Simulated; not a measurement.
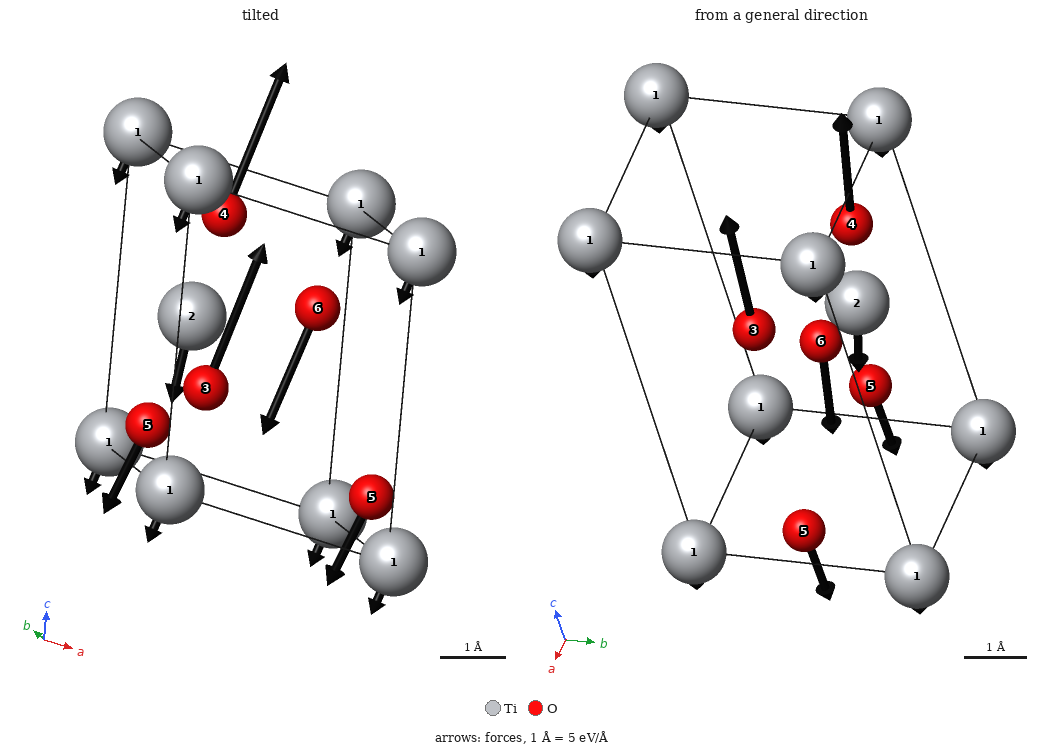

We look at a spheres-only model of the crystal slightly off an axis and from a general direction. The frame is the cell (the run's own, in a reduced setting); atoms at its boundary are shown with their periodic copies. The arrows are the computed forces on the atoms.

System: TiO2. The calculation used DFT, PAW plane waves, r2SCAN, with a 500 eV plane-wave basis, k-points about 0.36 Å⁻¹ apart, Fermi-Dirac smearing of 0.054 eV, collinear spins.

Question: Is the structure at rest?

Answer: No. The atoms still feel forces of up to about 11 eV/Å, far above a usual threshold of 0.01 to 0.03 eV/Å.

About the cell: it is a known structure type with the cell strained and the atoms shaken on purpose, and it is unrelaxed. It was the input of a calculation with the program.

Cost: the run behind this (6 atoms in its input) took 3.9 min (wall time) on one thread (processor not recorded). The program was a development build.
